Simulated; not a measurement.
# PdPt: one candidate of a structure search, part 2 of 2

Aim: relax a trial structure of PdPt and see where it ends.

DFT PBE, scalar-relativistic, plane waves, PAW. The steps go on from the part before.

### 4 Spin check on a coarse mesh

The input, input.yaml:

```yaml
crystal:
  lattice:
    - [0.0, 2.6202381551, 2.6202381551]
    - [2.6202381551, 0.0, 2.6202381551]
    - [2.6202381551, 2.6202381551, 0.0]
  atoms:
    - { symbol: Pd, position: [0.5, 0.5, 0.5], spin: 1.0 }
    - { symbol: Pt, position: [0.0, 0.0, 0.0] }
basis:
  ecutwfc: 420
kpoints:
  mp_grid: { grid: [6, 6, 6] }
hamiltonian:
  xc: pbe
scf:
  occupations: { method: gaussian, width: 0.1 }
  lower_state_search: "off"
output:
  forces: true
  stress: true
  eigenvalues: true
  populations: true
magnetization:
  spin_polarized: true
```

Command:

```
$ dft run input.yaml --threads 1 --pin off --max-ram 2560MiB --backend cpu --events-out ev --progress --plain --runs-dir out
```

Output (excerpt; [...] marks lines left out):

```text
[...]
SCF converged after 16 iterations
Magnetization: 0.0000 μB (18.0000 up, 18.0000 down)
Absolute magnetization: 0.0000 μB (∫|ρ↑−ρ↓|, with the PAW one-centre terms)
Spin contamination: 0.0000 ħ² per cell (⟨S²⟩ above its minimum at these occupations)
Per-site moments (μB) at R_I (Å): [(6.905738886481647e-6, 1.08084823897875), (6.7785871652002535e-6, 1.08084823897875)]
Free energy (F): -19494.817862 eV
[...]
E sigma→0 (E₀):  -19494.808299 eV
Entropy (-TS):   -0.019125 eV (-9.563 meV/atom)
Fermi energy:    16.802656 eV
[...]
--- Forces (eV/Å), atoms counted from 1 ---
  atom   1  Pd     0.00000000     0.00000000     0.00000000
  atom   2  Pt    -0.00000000    -0.00000000     0.00000000
[...]
--- Stress (GPa, compression-positive) ---
        0.021276      -0.000000       0.000000
        0.000000       0.021276       0.000000
       -0.000000       0.000000       0.021276
  P = ⅓ Tr σ = 0.0213 GPa (0.213 kbar)
--- Band table (eV; the first three rows and the last of 32) ---
  k-point 0 ↑: bands = ["-80.7190", "-67.4007", "-34.9693", "-34.9693", "-34.9693", "-33.1107", "-33.1107", "-33.1107", "9.6721", "11.8373", "11.8373", "12.5732", "12.5732", "12.5732", "16.9544", "16.9544", "16.9544", "18.4148", "18.4148", "27.3799", "27.3927", "27.3927", "27.3927"]
[...]
--- Löwdin populations: 2 sites ---
  site symbol       q [e]    m [muB]
     0     Pd     17.1834     0.0000
     1     Pt     18.4657     0.0000
  spilling = 0.009746 (of n_electrons = 36.000000)
```

It took 1.7 s on 1 thread of Intel Xeon 6975P-C (Granite Rapids), shared host; peak memory 0.32 GiB.

By site:

```
atom  Löwdin electrons
 Pd1             17.18
 Pt2             18.47
```

The Löwdin counts miss 0.35 of the 36 electrons, which the atomic orbitals do not span, so they are no charges.

The same cell is solved with trial moments on Pd. The largest site moment that stays is 0.00 μB and the cell's total 0.00 μB. The workflow keeps spin only above 0.25 μB on a site, so the next run goes without spin.

### 5 Final relaxation

The end of the coarse run is made exact in the group found at a tolerance of 0.06 Å and reduced to its primitive cell.

The input, input.yaml:

```yaml
crystal:
  lattice:
    - [0.0, 2.6202381551, 2.6202381551]
    - [2.6202381551, 0.0, 2.6202381551]
    - [2.6202381551, 2.6202381551, 0.0]
  atoms:
    - { symbol: Pd, position: [0.5, 0.5, 0.5] }
    - { symbol: Pt, position: [0.0, 0.0, 0.0] }
basis:
  ecutwfc: 420
kpoints:
  mp_grid: { grid: [18, 18, 18] }
hamiltonian:
  xc: pbe
scf:
  occupations: { method: gaussian, width: 0.1 }
output:
  forces: true
  stress: true
  eigenvalues: true
  write_density: true
  write_potential: true
  elf: true
  volumetric_format: npy
relax:
  adjacent_minimum: "off"
  f_tol: 0.01
  max_steps: 80
  cell: { stress_tol: 0.05 }
```

Command:

```
$ dft run input.yaml --threads 1 --pin off --max-ram 2560MiB --backend cpu --events-out ev --progress --plain --runs-dir out
```

Output (excerpt; [...] marks lines left out):

```text
Warning: RAYON_NUM_THREADS=1 ignored (pool sized by the plan → 1); use --threads N
[...]
[... 4 set-up lines as earlier in the session ...]
[...]
Crystal: 2 atoms, lattice volume = 35.979 Å³
Basis set: ecut = 420 eV, 725 PW (Γ), exchange–correlation on 50×50×50 points (8 copies of the dense FFT grid, shifted against one another)
Bands: 22, of which v1, the nominal top of the filled ones, is band 18 counted from 1 (17 counted from 0)
[... 1 set-up line as earlier in the session ...]
Space group: Fm-3m (ITA 225), of the structure as read, at distance tolerance 3.3e-5 Å
k-points: 195 of 5832
[...]
SCF iter   1: F=—  HF=-19494.817921 eV  |F-HF|=—  |Δ(HF+E_count)|=         —  Δρ=6.83e-3  dr2=1.58e-2  ethr=1.77e-3  ⟨swp⟩=5.1  Hψ=17903  notcnv=0
[...]
--- Forces (eV/Å), atoms counted from 1 ---
  atom   1  Pd     0.00000000     0.00000000    -0.00000000
  atom   2  Pt    -0.00000000     0.00000000     0.00000000
[...]
--- Stress (GPa, compression-positive) ---
       -0.000147       0.000000       0.000000
        0.000000      -0.000147      -0.000000
        0.000000      -0.000000      -0.000147
  P = ⅓ Tr σ = -0.0001 GPa (-0.001 kbar)
--- Band table (eV; the first three rows and the last of 195) ---
[... band rows left out ...]
[...]
--- Relaxed structure (3 steps of the walk, 3 accepted, 1 SCFs on fresh bases) ---
  F+E_penalty+E_count = -19494.81682078 eV   max|allowed force component| = 3.819e-29 eV/Å   (the final SCF, on the basis selected at the relaxed cell)
  cell:  # Å, volume = 35.8771 Å³
    - [-3.630452573438107e-34, 2.617755044588389, 2.617755044588389]
    - [2.617755044588389, 7.388289447698605e-34, 2.617755044588389]
    - [2.617755044588389, 2.617755044588389, 1.592303760279871e-34]
  atoms:
    - { symbol: Pd, position: [0.5, 0.5, 0.5] }
    - { symbol: Pt, position: [1.052764385035083e-36, -1.1006173116255075e-36, -1.0049114584443971e-36] }
```

It took 16 s on 1 thread of Intel Xeon 6975P-C (Granite Rapids), shared host; peak memory 0.46 GiB.

The steps of the relaxation:

```
step  energy from step 1 (eV/cell)  largest force component (eV/Å)  pressure (GPa)  volume (Å³)
   1                        0.0000                          0.0000           -0.42        35.98
   2                       -0.0001                          0.0000            0.33        35.80
   3                       -0.0002                          0.0000            0.00        35.88
   4                       -0.0001                          0.0000            0.00        35.88
```

Step 1 is the start. Step 4 repeats the geometry before it on a plane-wave basis chosen anew for that cell, so its energy need not be comparable with the rows above.

Lengths and angles in the start's conventional setting:

|  | before | after | change |
| --- | --- | --- | --- |
| a (Å) | 5.240 | 5.236 | -0.1 % |
| b (Å) | 5.240 | 5.236 | -0.1 % |
| c (Å) | 5.240 | 5.236 | -0.1 % |
| volume (Å³/atom) | 17.99 | 17.94 | -0.3 % |
| shortest distance (Å) | 2.620 | 2.618 | -0.1 % |
| space group (0.01 Å) | Fm-3m | Fm-3m | same |

The run keeps the 48 symmetry operations of the start, so it could not have lowered the symmetry.

Axes a, b and c in the maps are those of this run's conventional cell (a, b, c = 5.236, 5.236, 5.236 Å).

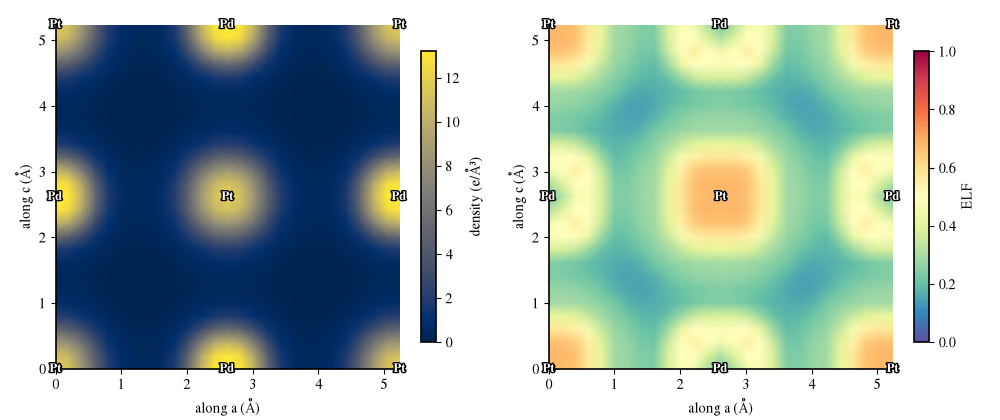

Density (left) and ELF (right) in a lattice plane of the grid's cell (edges 5.24 and 5.24 Å, at 0.000 of the third edge), which holds Pd and Pt. Only atoms in the plane are labelled. Both are smooth fields of the valence electrons: close to the nuclei they are not physical.

### 6 Results

The summary covers parts 1 to 2. Changes of volume or cell count from the first structure of part 1.

```
                              quantity                                                                      value
symmetry at the end (tolerance 0.05 Å)                                                space group Fm-3m (No. 225)
                     conventional cell  a = 5.236 Å, b = 5.236 Å, c = 5.236 Å, α = 90.00°, β = 90.00°, γ = 90.00°
                                volume                                                              17.94 Å³/atom
              energy over the elements                                                              +0.53 eV/atom
                       gap on the mesh                                                               none (metal)
```

The space group Fm-3m (No. 225) is kept, and the volume per atom grows by 43.2 % from the first guess. The formation energy is positive, so the separate elements lie lower. No finished test with a distortion of lower symmetry is shown, so the end may be a saddle point. The runs treat Pt without spin-orbit coupling. Other magnetic orders were not searched.
